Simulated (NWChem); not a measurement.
## Run report: CH3P, energy and gradient calculation

- system: CH3P (phosphethene)
- method: MP2/def2-SVP, RHF (NWChem 7.3.0)

The geometry comes from this level: GFN2-xTB.

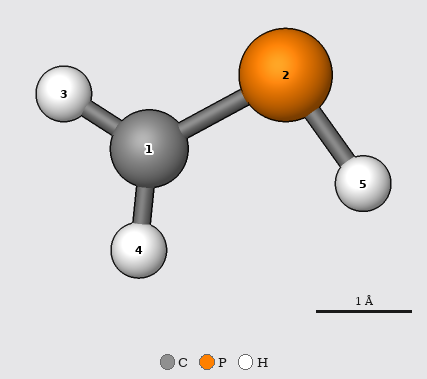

*The structure as given in the input (ball-and-stick view, seen at a tilt; atoms are numbered from 1 in the order of the input).*

## Input
```python
from ase import Atoms
from ase.calculators.nwchem import NWChem

atoms = Atoms(['C', 'P', 'H', 'H', 'H'], positions=[
    [-0.215490, -0.492820, 0.091040],
    [0.745240, 0.776720, 0.571430],
    [-0.319450, -1.355480, 0.729180],
    [-0.760850, -0.526780, -0.836820],
    [0.550550, 1.598360, -0.554830],
])

calc = NWChem(
    label='ch3p',
    theory='mp2',
    memory='2200 mb',
    basis='def2-SVP',
    basispar='spherical bse',
    scf={'nopen': '0', 'rhf': None, 'thresh': '1e-08', 'maxiter': '80', 'print': 'low'},
    mp2={'freeze': 'core 6', 'tight': None},
)
atoms.calc = calc

forces = atoms.get_forces()
e = atoms.get_potential_energy()
print(f"E = {e:.6f} eV")
print("forces (eV/A):")
for s, f in zip(atoms.symbols, forces):
    print(f"{s:2s} {f[0]:10.5f} {f[1]:10.5f} {f[2]:10.5f}")
```

## File ch3p.nwi
```
title "ch3p"

permanent_dir ch3p

scratch_dir ch3p

start ch3p

geometry units angstrom nocenter noautosym noautoz
  C  -2.1548999999999999e-01 -4.9281999999999998e-01 9.1039999999999996e-02
  P  7.4524000000000001e-01 7.7671999999999997e-01 5.7142999999999999e-01
  H  -3.1945000000000001e-01 -1.3554800000000000e+00 7.2918000000000005e-01
  H  -7.6085000000000003e-01 -5.2678000000000003e-01 -8.3682000000000001e-01
  H  5.5054999999999998e-01 1.5983600000000000e+00 -5.5483000000000005e-01
end

memory 2200 mb

basis spherical bse noprint
   * library def2-SVP
end

scf
  nopen 0
  rhf
  thresh 1e-08
  maxiter 80
  print low
end
mp2
  freeze core 6
  tight
end

task mp2 gradient
```

Run as:
```bash
export ASE_NWCHEM_COMMAND="nwchem PREFIX.nwi > PREFIX.nwo"
python run.py
```

## What the program printed
```
E = -10351.939321 eV
forces (eV/A):
C     0.06016    0.14974   -0.04165
P     0.36906    0.18687    0.47113
H    -0.03389   -0.47514    0.39605
H    -0.33131   -0.03049   -0.55315
H    -0.06407    0.16902   -0.27238
```

## Key numbers

```tsv
quantity	value
outcome	converged
total energy	−380.426756 hartree
SCF energy	−380.170835 hartree
correlation energy	−0.255921 hartree
basis functions	47
largest force	0.645 eV/Å
hardware	1 thread of Intel Xeon (Emerald Rapids), 16 GiB of memory available, shared host
wall time	5.1 s
peak memory	0.11 GiB
```
